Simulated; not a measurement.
CH7AlB2O2 (SMILES OB[CH]([AlH2])BO)

Input file:

```
crystal:
  periodic: [false, false, false]
  atoms:
    - { symbol: O, position_ang: [-2.3398, -1.0615, 0.1657] }
    - { symbol: B, position_ang: [-1.1193, -0.4059, 0.5232] }
    - { symbol: C, position_ang: [-0.0842, -0.0303, -0.6122] }
    - { symbol: Al, position_ang: [1.6858, -1.0884, -0.3284] }
    - { symbol: B, position_ang: [0.2798, 1.5184, -0.5791] }
    - { symbol: O, position_ang: [0.85, 2.1584, 0.6331] }
    - { symbol: H, position_ang: [-2.1834, -1.9885, 0.1749] }
    - { symbol: H, position_ang: [-0.8362, -0.1819, 1.6571] }
    - { symbol: H, position_ang: [-0.4613, -0.2731, -1.5532] }
    - { symbol: H, position_ang: [1.548, -2.6618, -0.615] }
    - { symbol: H, position_ang: [2.5448, -0.6943, 0.9194] }
    - { symbol: H, position_ang: [0.1171, 2.1911, -1.5097] }
    - { symbol: H, position_ang: [0.0191, 2.4831, 1.1389] }
basis:
  gaussian: { orbitals: "6-31G" }
hamiltonian:
  xc: blyp
relax:
  f_tol: 0.015
  max_steps: 40
output:
  orbitals: {}
```

Launched as:

```sh
dft run input.yaml --threads 1 --pin off --max-ram 2048MiB --backend cpu --events-out ev --progress --plain --runs-dir out
```

The fields are those of the relaxed geometry.

Method: RKS BLYP/6-31G.

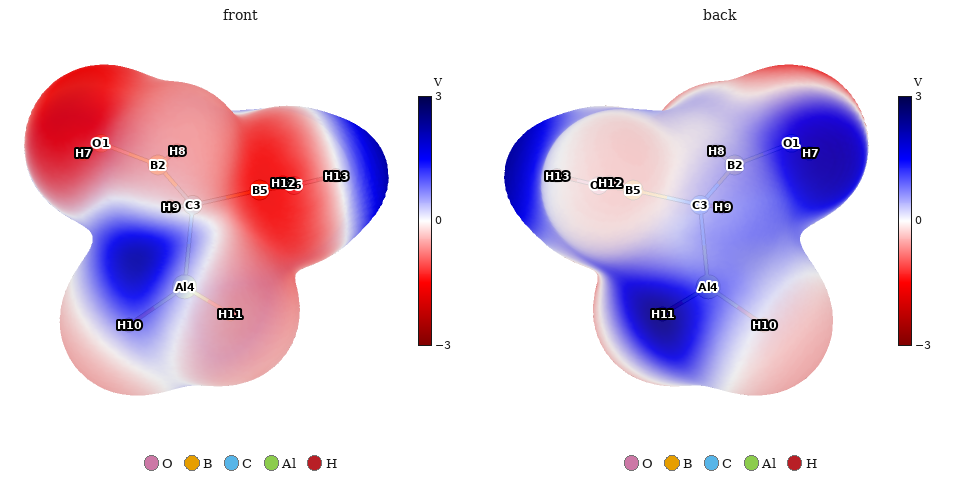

Figure 1. The electrostatic potential painted on the density surface at 0.001 e/bohr³, seen from the front and from behind; red is negative and blue positive.

Q: Describe the electrostatic potential map.

A: The most negative region (about −1.6 V) lies over O1, the most positive (about +2.2 V) over Al4 and H13. O1 is a likely acceptor of a hydrogen bond.

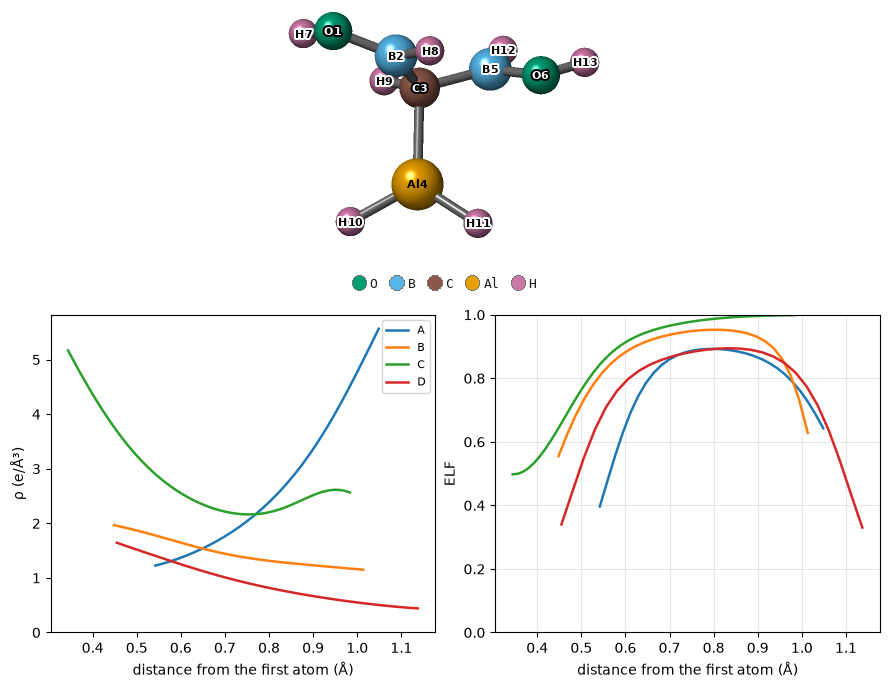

Figure 2. Total electron density and electron localisation function along straight lines between neighbouring atoms. The curves leave out the atomic cores. The structure is drawn too.

Q: Which curve belongs to which contact (B–O, C–Al, C–B and O–H)? The first atom named is at distance zero.

A: Curve A: B–O (1.40 Å): ρ at the midpoint is about 1.8 e/Å³; the ELF peaks at about 0.90 between the atoms; a polar covalent bond. Curve B: C–B (1.56 Å): ρ at the midpoint is about 1.3 e/Å³; the ELF peaks at about 0.95 between the atoms (localised, covalent bonding). Curve C: O–H (0.98 Å): ρ at the midpoint is about 3.3 e/Å³; the ELF climbs to about 1 towards the hydrogen, as it does in any bond to H (a covalent bond by its length). Curve D: C–Al (2.02 Å): ρ at the midpoint is about 0.54 e/Å³; the ELF peaks at about 0.90 between the atoms; a polar covalent bond.

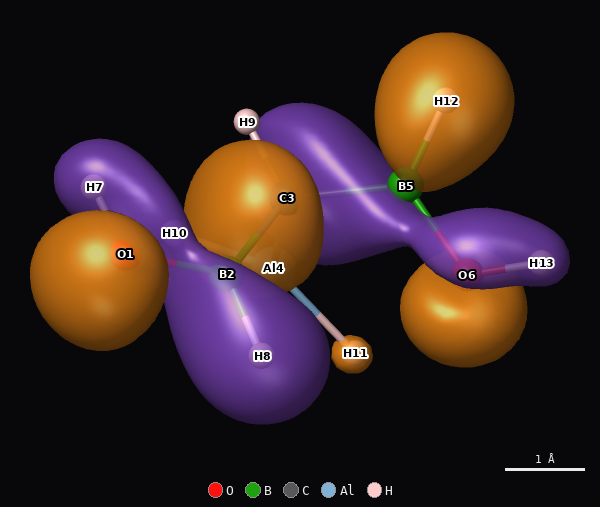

Figure 3. The HOMO−1 at ±0.08 Å⁻³ᐟ² (orange and purple are the two phases), seen from one side.

Q: What is the character of this orbital?

A: Its weight (Hirshfeld) is mainly on O1 (about 25 %), C3 (about 20 %), O6 (about 15 %), B2 (about 10 %), B5 (about 10 %) and H8 (about 5 %). Its energy is −6.49 eV.

Timing: the BLYP/6-31G relaxation behind this (13 atoms in its input) took 69 s (wall time) on one thread of Arm Neoverse V2, with a peak memory of 0.17 GiB. The host was shared, and the program was a development build.
